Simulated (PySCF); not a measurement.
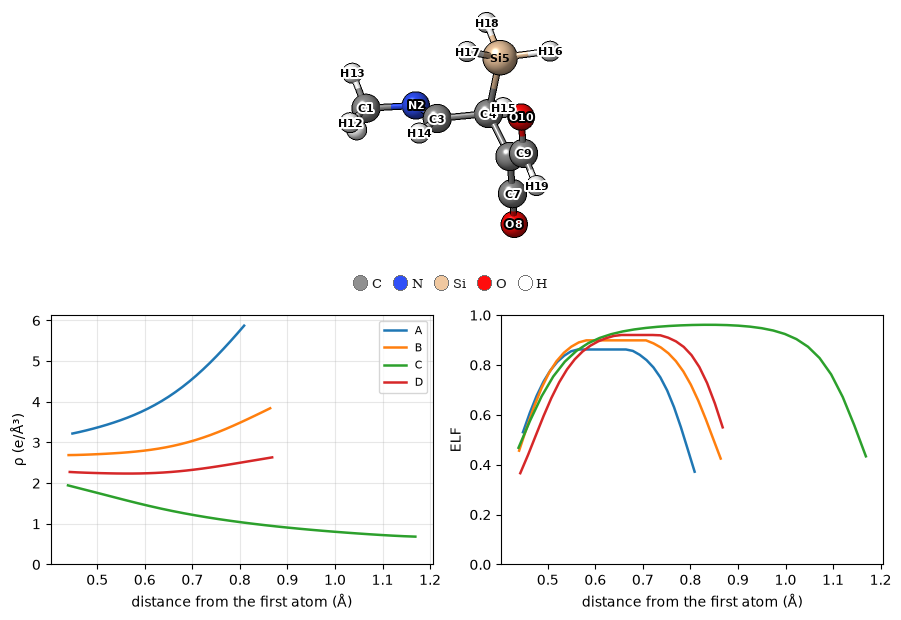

Figure. C$_{6}$H$_{9}$NO$_{2}$Si. Electron density and electron localisation function along straight lines between neighbouring atoms. The curves leave out the atomic cores. The structure is drawn too.

Geometry: GFN2-xTB.

Theory: PySCF 2.14.0, PBE0/pcSseg-1, SCF density, gas phase, non-relativistic.

Input file:

```
{"job": {"kind": "nmr", "xc": "PBE0", "basis": "pcSseg-1"}, "charge": 0, "multiplicity": 1}
C      3.033824     0.373185    -0.835141
N      1.990312     0.019210     0.072235
C      0.790385     0.024653    -0.299644
C     -0.311004    -0.264896     0.638913
Si    -1.059028     1.448015     1.189306
C     -1.362231    -1.142563    -0.013086
C     -1.037114    -2.402644    -0.163348
O     -0.676625    -3.498513    -0.229507
C     -2.573856    -0.523448    -0.444048
O     -2.813746     0.649796    -0.231405
H      3.729433    -0.464854    -0.898897
H      2.673973     0.628560    -1.842277
H      3.575688     1.222293    -0.417113
H      0.483727     0.281684    -1.328679
H      0.099882    -0.747363     1.525518
H     -2.191506     1.245935     2.083835
H     -1.123509     2.425672     0.113411
H      0.055090     1.891056     2.054123
H     -3.293497    -1.156529    -0.981657
```

Launched as:

```sh
OMP_NUM_THREADS=1 python probes_run.py task.json out
```

**Which curve belongs to which contact (C–C, C–N, C–O and C–Si)? The first atom named is at distance zero.**

Curve A: C–O (1.16 Å): ρ at the midpoint is about 3.7 e/Å³; the ELF peaks at about 0.85 between the atoms: a short, multiple covalent bond. Curve B: C–N (1.26 Å): ρ at the midpoint is about 2.8 e/Å³; the ELF peaks at about 0.90 between the atoms: a short, multiple covalent bond. Curve C: C–Si (1.95 Å): ρ is about 0.83 e/Å³ halfway; the ELF peaks at about 0.95 between the atoms: a shared electron pair. Curve D: C–C (1.31 Å): ρ at the midpoint is about 2.3 e/Å³; the ELF peaks at about 0.90 between the atoms: a short, multiple covalent bond.

The PBE0/pcSseg-1 NMR shielding run behind this (19 atoms in its input) took 89 s of wall time on one thread of Intel Xeon Platinum 8259CL, with a peak memory of 1.1 GiB. The host was shared, so the time is rough.
